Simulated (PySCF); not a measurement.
# Run report: CH3BO, excited-state calculation

The run: excited-state calculation of CH3BO, SMILES C=BO. Method and program: TDDFT CAM-B3LYP/def2-SVPD, vertical, IEF-PCM dichloromethane (non-equilibrium linear response), core orbitals frozen in the response (PySCF 2.14.0).

The geometry comes from this level: PBE0-D3(BJ)/def2-SVP. It belongs to a series of runs on one base structure; here: solvent dichloromethane.

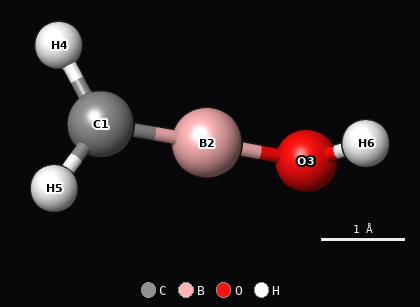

Fig. 1: The structure as given in the input (ball-and-stick view, seen at a tilt; atoms are numbered from 1 in the order of the input). Bond lengths as drawn: B–C 1.39 Å, B–O 1.32 Å, C–H 1.09 Å and H–O 0.97 Å.

## The input
```
{"job": {"kind": "uv", "xc": "CAM-B3LYP", "basis": "def2-SVPD", "solvent": "dichloromethane", "nstates": 6, "ntriplets": 0}, "charge": 0, "multiplicity": 1}
C     -1.183485     0.067135    -0.060442
B      0.193928     0.240353    -0.152386
O      1.493060     0.429324    -0.240836
H     -1.699718     0.055426     0.902412
H     -1.809140    -0.047641    -0.949130
H      2.022317    -0.377612    -0.224397
```

The first line tells a small driver script what to run in PySCF; the rest is the geometry in Å.

Run on 1 CPU thread, shared host.

Command:
```bash
OMP_NUM_THREADS=1 python <driver script> task.json out
```

## The program's output
```
coarse grid: 5120 points
cycle   1  E = -139.7152809258  dE =  3.077e-01  |g| = 5.834e-01  |ddm| = 3.286e+00
cycle   2  E = -139.7081442409  dE =  7.137e-03  |g| = 6.503e-01  |ddm| = 1.162e+00
cycle   3  E = -139.7901047433  dE = -8.196e-02  |g| = 5.775e-02  |ddm| = 5.944e-01
cycle   4  E = -139.7906975918  dE = -5.928e-04  |g| = 2.856e-02  |ddm| = 8.369e-02
cycle   5  E = -139.7909229967  dE = -2.254e-04  |g| = 6.600e-03  |ddm| = 3.407e-02
cycle   6  E = -139.7909381007  dE = -1.510e-05  |g| = 1.369e-03  |ddm| = 1.440e-02
cycle   7  E = -139.7909392368  dE = -1.136e-06  |g| = 5.101e-04  |ddm| = 3.635e-03
final grid: 49744 points
cycle   8  E = -139.8228261882  dE = -1.967e-05  |g| = 1.543e-03  |ddm| = 2.813e-02
cycle   9  E = -139.8228264483  dE = -2.600e-07  |g| = 1.262e-03  |ddm| = 4.140e-03
cycle  10  E = -139.8228268572  dE = -4.089e-07  |g| = 2.116e-04  |ddm| = 1.558e-03
cycle  11  E = -139.8228268697  dE = -1.252e-08  |g| = 8.274e-05  |ddm| = 3.776e-04
cycle  12  E = -139.8228268713  dE = -1.548e-09  |g| = 2.533e-05  |ddm| = 1.139e-04
cycle  13  E = -139.8228268714  dE = -1.425e-10  |g| = 8.754e-06  |ddm| = 3.313e-05
```

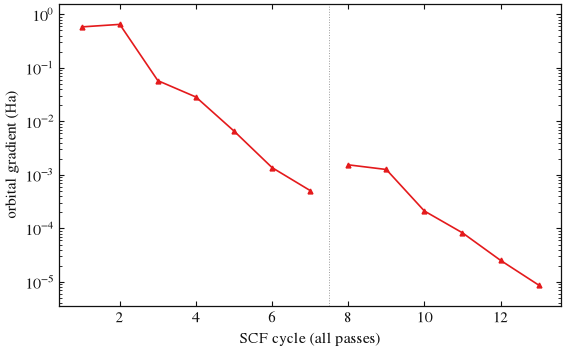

Fig. 2: Convergence of the self-consistent field: orbital gradient against the SCF cycle. The dotted line marks the change from a coarse to the final integration grid. The first 7 cycles use a coarse grid, the final grid takes over at cycle 8, and the field converges after 13 cycles in all.

```
converged SCF energy = -139.8228268714

Static polarisability (au): isotropic 42.951, principal 32.669 39.539 56.646

Singlet excitations
state   eV       nm        f      main configurations
  1   4.4504    278.6   0.00001   H->L+1 0.99
  2   5.0297    246.5   0.07252   H->L 0.95
  3   6.8051    182.2   0.04682   H->L+2 0.93
  4   7.3267    169.2   0.36606   H->L+3 0.64, H->L+4 0.29
  5   7.5113    165.1   0.00048   H->L+5 0.91
  6   7.7391    160.2   0.00119   H->L+4 0.63, H->L+3 0.29
```

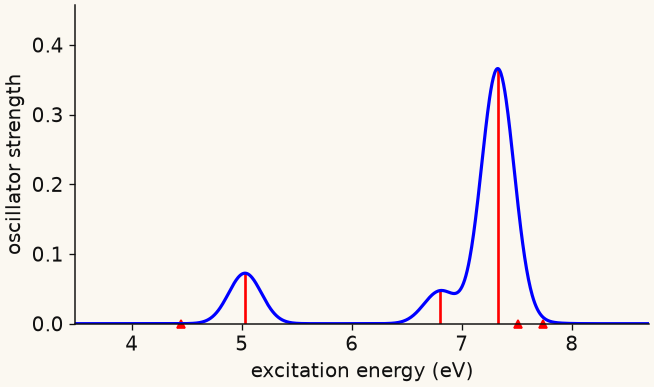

Fig. 3: Computed excitations as sticks (degenerate states added up, dark ones marked on the axis), with a Gaussian envelope of 0.35 eV full width at half maximum, scaled to the tallest. Of the 6 states the lowest lies at 4.45 eV (f = 0.000); the strongest line is at 7.33 eV, or 169 nm (f = 0.366).

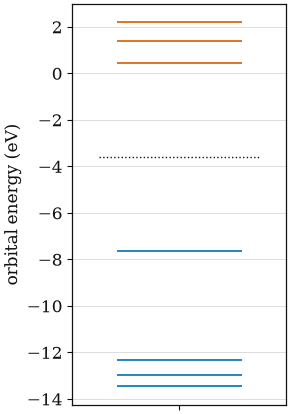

Fig. 4: Orbital energies near the frontier; the dotted line parts filled from empty levels, and levels within 0.02 eV of each other stand side by side. Highest filled −7.64 eV, lowest empty 0.46 eV, 8.10 eV apart.

## Key numbers

```json
{"quantity": "outcome", "value": "converged"}
{"quantity": "total energy", "value": "−139.822827 hartree"}
{"quantity": "HOMO", "value": "−7.64 eV"}
{"quantity": "LUMO", "value": "0.46 eV"}
{"quantity": "dipole moment", "value": "2.90 D"}
{"quantity": "mean polarisability", "value": "42.95 a.u."}
{"quantity": "lowest excitation", "value": "4.45 eV"}
{"quantity": "wall time", "value": "5.5 s"}
{"quantity": "peak memory", "value": "0.39 GiB"}
```

Hardware used: one thread of Intel Xeon at 2.5 GHz. The machine was shared with other jobs.
